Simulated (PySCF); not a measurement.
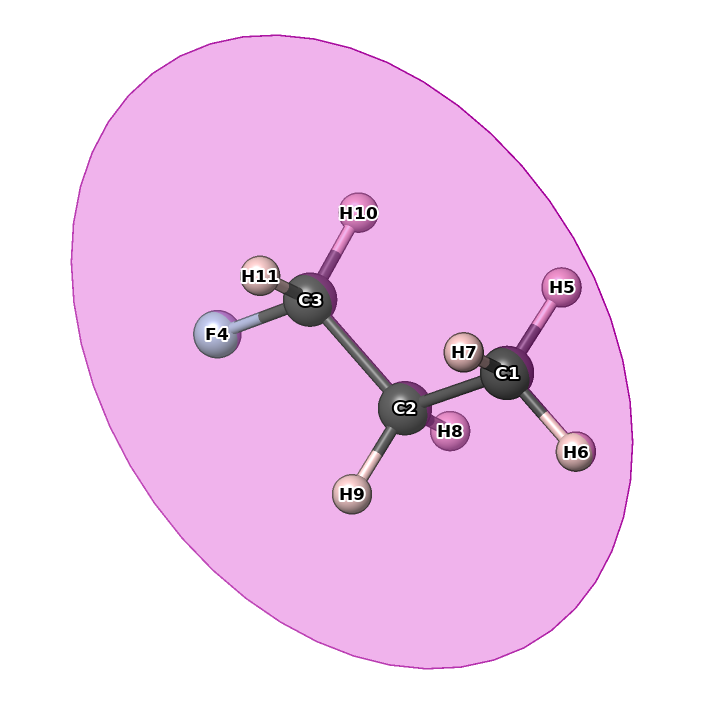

A disc through the centre of mass is drawn in. Distant atoms are faded towards the background colour. The geometry was computed by an optimisation with PBE0-D3(BJ)/def2-TZVP. No frequency run is at hand to confirm it as a minimum.

Is the plane of the disc a mirror plane of the structure?

Yes. The reflection leaves C1, C2, C3, F4, H6 in place and moves H5 ↔ H7; H8 ↔ H9; H10 ↔ H11. The point group is Cs.

Run time: the PBE0-D3(BJ)/def2-TZVP geometry optimisation behind this (11 atoms in its input) took 47 s on one thread of Intel Xeon 6975P-C, with a peak memory of 0.73 GiB. The host was shared, so the time is rough.
